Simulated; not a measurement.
H$_{4}$O$_{3}$Si···H$_{2}$O

Input file:

```
crystal:
  periodic: [false, false, false]
  atoms:
    - { symbol: Si, position_ang: [-0.205505, -0.142478, 0.090233] }
    - { symbol: H, position_ang: [-0.271363, 0.024697, 1.53924] }
    - { symbol: O, position_ang: [1.374464, -0.452769, -0.2265] }
    - { symbol: H, position_ang: [1.616332, -0.531411, -1.139748] }
    - { symbol: O, position_ang: [-0.766726, 1.086001, -0.816142] }
    - { symbol: H, position_ang: [-1.615667, 0.948238, -1.213348] }
    - { symbol: O, position_ang: [-1.176376, -1.395059, -0.348567] }
    - { symbol: H, position_ang: [-1.080399, -2.225051, 0.095661] }
    - { symbol: O, position_ang: [1.341444, 1.914653, 1.408065] }
    - { symbol: H, position_ang: [2.059936, 1.464396, 0.982225] }
    - { symbol: H, position_ang: [1.015561, 1.278984, 2.06338] }
basis:
  gaussian: { orbitals: "6-31G*" }
hamiltonian:
  xc: hf
relax:
  f_tol: 0.03
  max_steps: 50
output:
  orbitals: {}
```

Command:

```sh
dft run input.yaml --threads 1 --pin off --max-ram 2048MiB --backend cpu --events-out ev --progress --plain --runs-dir out
```

The fields are those of the run's last geometry, not of the input's.

Method: RHF/6-31G* in the program.

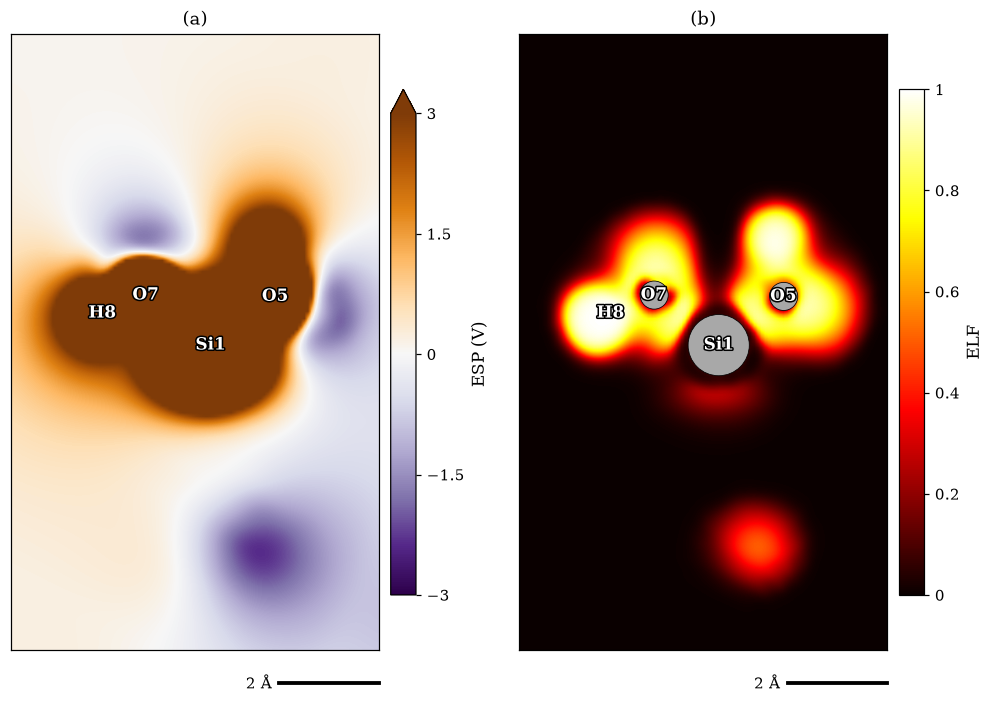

Figure 1. (a) electrostatic potential; (b) electron localisation function on the plane of atoms O5, Si1 and O7. Grey discs cover the atomic cores in the ELF map.

### Interpret the plot.

- The plane passes through Si, O and H nuclei.
- Si–O (1.63 Å): the ELF peaks at about 0.90 between the atoms, as expected for a shared but strongly polarised pair.
- O–H (0.95 Å): the ELF climbs to about 1 towards the hydrogen, as it does in any bond to H; an ordinary covalent bond to hydrogen.
- The ELF also peaks beside O5 and O7, away from the bonds: lone-pair regions.
- Outside the dense part of the complex the potential is most negative (−2.4 V) near O9, which lies off the plane.

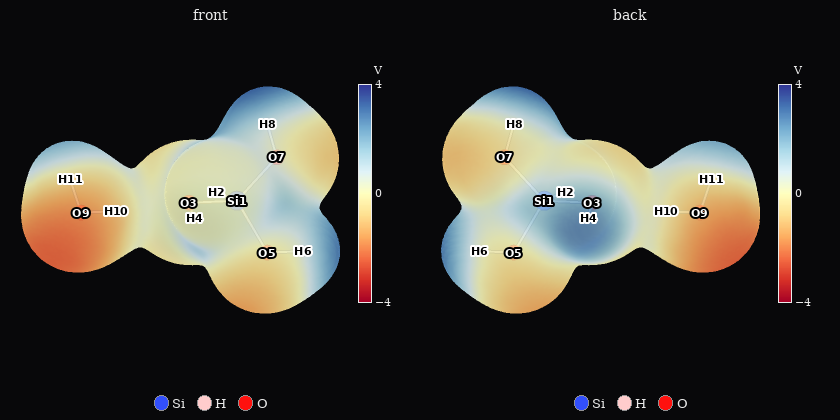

Figure 2. The electrostatic potential painted on the density surface at 0.002 e/bohr³, seen from the front and from behind; red is negative and blue positive.

### Which sites attract a positive test charge, and which a negative one?

A positive charge is drawn to the negative regions and a negative charge to the positive ones. The most negative region (about −2.4 V) lies over O9, the most positive (about +3.2 V) over H4 and H8. O9 is a likely acceptor of a hydrogen bond.

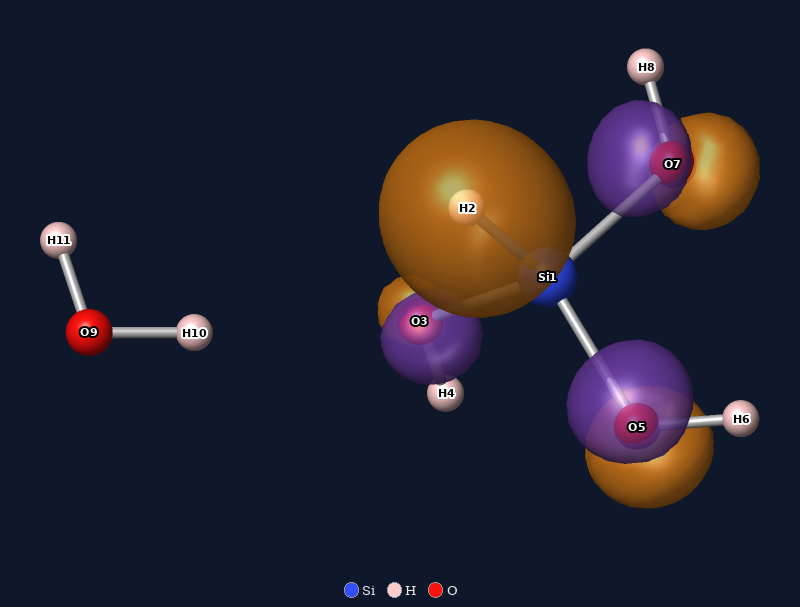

Figure 3. The HOMO−1 at ±0.2 Å⁻³ᐟ² (orange and purple are the two phases), seen at a tilt.

### Describe this orbital and give its energy.

It lies mainly on H2 (about 30 %), Si1 (about 25 %), O5 (about 20 %), O7 (about 15 %) and O3 (about 5 %). Its energy is −13.28 eV.

Time and hardware: the run behind this (11 atoms in its input) needed 35 s on one thread of Intel Xeon 6975P-C (Granite Rapids), with a peak memory of 0.18 GiB. The host was shared, so the time is rough. The program was a development build.
